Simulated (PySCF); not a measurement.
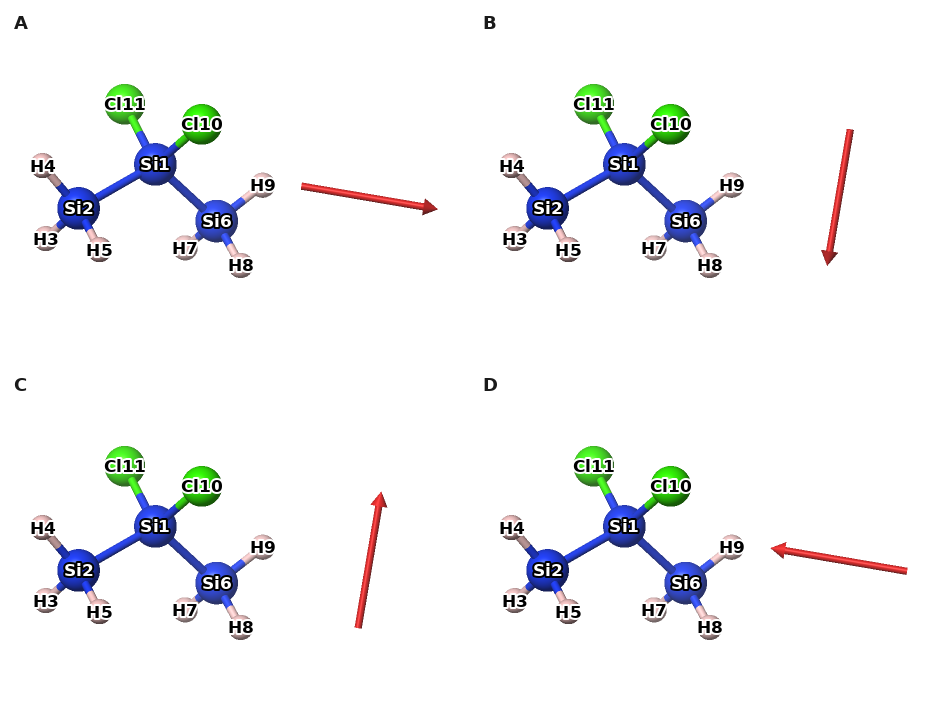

The same molecule four times, each with an arrow. Computed geometry: PBE0-D3(BJ)/def2-SVP optimisation. No frequency run is at hand to confirm it as a minimum. Properties computed with B3LYP/pcJ-1, gas phase (PySCF 2.14.0).

> Which arrow points along the dipole moment, from the negative to the positive end?

B. The dipole moment is 1.96 D; it points from the side of Cl10, Cl11 to the side of H3, H5, H8 (the outermost atoms at the two ends).

Cost: the B3LYP/pcJ-1 indirect spin-spin coupling run behind this (11 atoms in its input) needed 95 s of wall time on one thread of AMD EPYC 7571, with a peak memory of 0.98 GiB. The host was shared with other jobs.
